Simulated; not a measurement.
# LiCa2: a trial structure relaxed, part 3 of 3

Where does LiCa2 go from the start given, TbCd2 type (P6/mmm, No. 191)?

DFT PBE, scalar-relativistic, plane waves, PAW. The steps go on from the part before.

### 4 Relaxing cell and atoms

Input file input.yaml:

```yaml
crystal:
  lattice:
    - [5.9374174499, 0.0, 0.0]
    - [-2.968708725, 5.1419543445, 0.0]
    - [0.0, 0.0, 3.5469247855]
  atoms:
    - { symbol: Li, position: [0.0, 0.0, 0.0] }
    - { symbol: Ca, position: [0.3333333333, 0.6666666667, 0.5] }
    - { symbol: Ca, position: [0.6666666667, 0.3333333333, 0.5] }
basis:
  ecutwfc: 420
kpoints:
  mp_grid: { grid: [12, 12, 14] }
hamiltonian:
  xc: pbe
scf:
  occupations: { method: gaussian, width: 0.1 }
output:
  forces: true
  stress: true
  eigenvalues: true
  write_density: true
  write_potential: true
  elf: true
  volumetric_format: npy
relax:
  adjacent_minimum: "off"
  f_tol: 0.01
  max_steps: 80
  cell: { stress_tol: 0.05 }
```

Command:

```console
> dft run input.yaml --threads 1 --pin off --max-ram 2560MiB --backend cpu --events-out ev --progress --plain --runs-dir out
```

Log (excerpt; [...] marks lines left out):

```text
Warning: RAYON_NUM_THREADS=1 ignored (pool sized by the plan → 1); use --threads N
[...]
Pseudopotentials: kind: paw
Pseudopotential: Li, paw, valence charge 3, recommended cutoff 420 eV (normal), Li.paw
Pseudopotential: Ca, paw, valence charge 10, recommended cutoff 420 eV (normal), Ca.paw
Functional definition: PBE
[...]
Crystal: 3 atoms, lattice volume = 108.287 Å³
[...]
  cell:  # Å, volume = 110.8165 Å³
    - [6.019055745377422, 2.926452902707403e-11, 0.0]
    - [-3.0095278727140546, 5.212655182276895, 0.0]
    - [0.0, 0.0, 3.531970352335978]
  atoms:
    - { symbol: Li, position: [2.6707515454232984e-36, 6.242535475026779e-36, 0.0] }
    - { symbol: Ca, position: [0.3333333333333333, 0.6666666666666666, 0.49999999999999994] }
    - { symbol: Ca, position: [0.6666666666666665, 0.3333333333333333, 0.49999999999999994] }
```

It took 25 s on 1 thread of Intel Xeon 6975P-C (Granite Rapids), shared host; peak memory 0.58 GiB.

Relaxation path:

```csv
step,energy from step 1 (eV/cell),largest force component (eV/Å),pressure (GPa),volume (Å³)
1,0.0000,0.0000,0.33,108.29
2,-0.0051,0.0000,0.15,109.71
3,-0.0059,0.0000,0.02,110.82
4,-0.0060,0.0000,0.02,110.82
```

Step 1 is the start. Step 4 repeats the geometry before it on a plane-wave basis chosen anew for that cell, so its energy need not be comparable with the rows above.

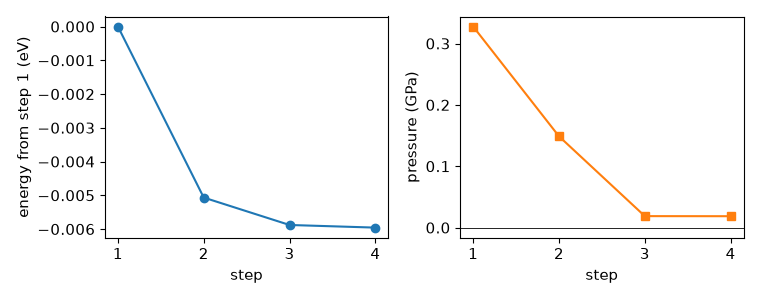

Energy and pressure along the relaxation.

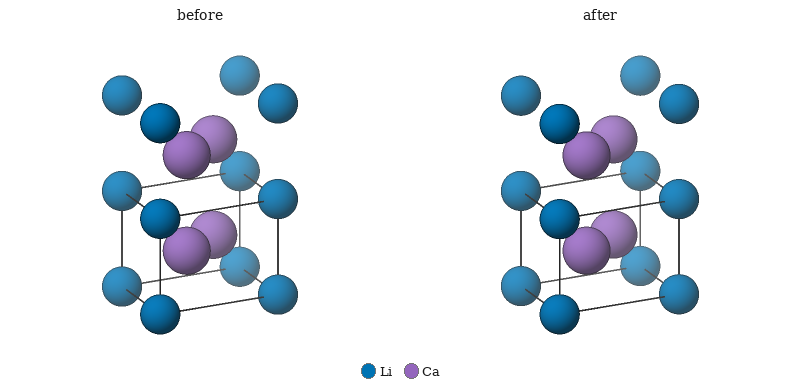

Before and after, at one scale.

|  | before | after | change |
| --- | --- | --- | --- |
| a (Å) | 5.937 | 6.019 | +1.4 % |
| b (Å) | 5.937 | 6.019 | +1.4 % |
| c (Å) | 3.547 | 3.532 | -0.4 % |
| volume (Å³/atom) | 36.10 | 36.94 | +2.3 % |
| shortest distance (Å) | 3.428 | 3.475 | +1.4 % |
| space group (0.01 Å) | P6/mmm | P6/mmm | same |

Forces and stress were held to the start's 24 operations: a distortion of lower symmetry was not tested.

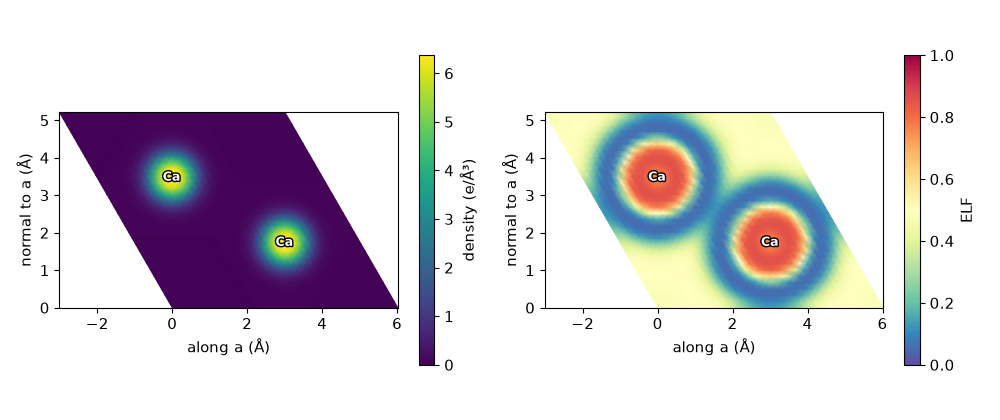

Density (left) and ELF (right) in a lattice plane of the grid's cell (edges 6.02 and 6.02 Å, at 0.500 of the third edge), which holds Ca. Only atoms in the plane are labelled. Both are smooth fields of the valence electrons: close to the nuclei they are not physical.

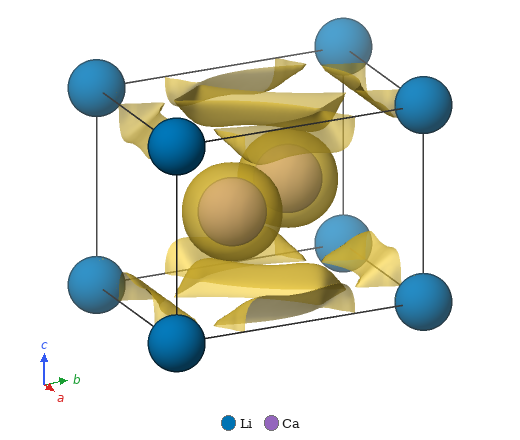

Surface of ELF = 0.63, drawn in one cell.

The highest ELF values outside the cores: 0.69 between the atoms, 2.4 Å from Ca.

### 5 Results

The summary covers parts 1 to 3. Changes of volume or cell count from the first structure of part 1.

Formation energies count from the elements, computed with the same settings in runs not shown here.

| quantity | value |
| --- | --- |
| cell | a = 6.019 Å, b = 6.019 Å, c = 3.532 Å, α = 90.00°, β = 90.00°, γ = 120.00° |
| space group | P6/mmm (No. 191) |
| volume | 36.94 Å³/atom |
| gap on the mesh | none (metal) |
| formation energy from the elements | +0.203 eV/atom |

**Reading.** The space group stayed P6/mmm, and from the first guess the volume went from 21.15 to 36.94 Å³/atom. The formation energy of +0.20 eV/atom is positive, so the elements lie lower than this structure; another structure of the compound can lie lower.
